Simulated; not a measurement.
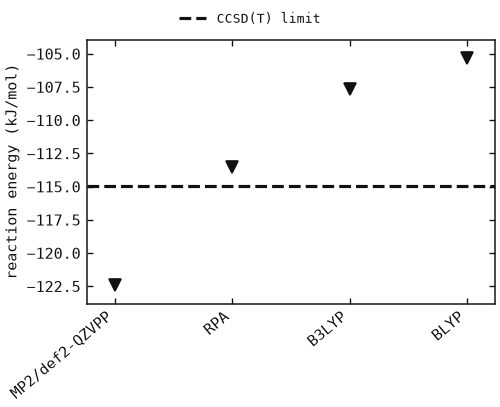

Electronic reaction energy of CH₂BF₃ (BC(F)(F)F) + CH₅ClSSi (C[SiH](S)Cl) → CH₆BClSSi (BS[SiH](C)Cl) + CHF₃ (FC(F)F) (SMILES in brackets) at several levels (functionals in def2-TZVPP unless a basis is named), isolated molecules at PBE0-D4 triple-zeta geometries, minima by their frequencies, no zero-point or thermal terms. The line is frozen-core CCSD(T) at the basis limit (MP2 extrapolated from triple and quadruple zeta, plus CCSD(T) less MP2 in a smaller set). RPA holds a correlation term that converges slowly with the basis, so part of the distance to the limit is basis error. The distance of MP2/def2-QZVPP to the limit includes basis error.

Question: Which level comes closest to the line (CCSD(T) limit), and which misses most?

Answer: Closest RPA (−113.5 kJ/mol), against −115.0 kJ/mol; farthest BLYP (−105.3 kJ/mol).

Question: Give the values.

Answer:
```
         level  kJ/mol  less CCSD(T) limit
MP2/def2-QZVPP  −122.4                −7.5
           RPA  −113.5                 1.4
         B3LYP  −107.7                 7.3
          BLYP  −105.3                 9.7
 CCSD(T) limit  −115.0                 0.0
```

Caveats: one conformer of each flexible molecule.
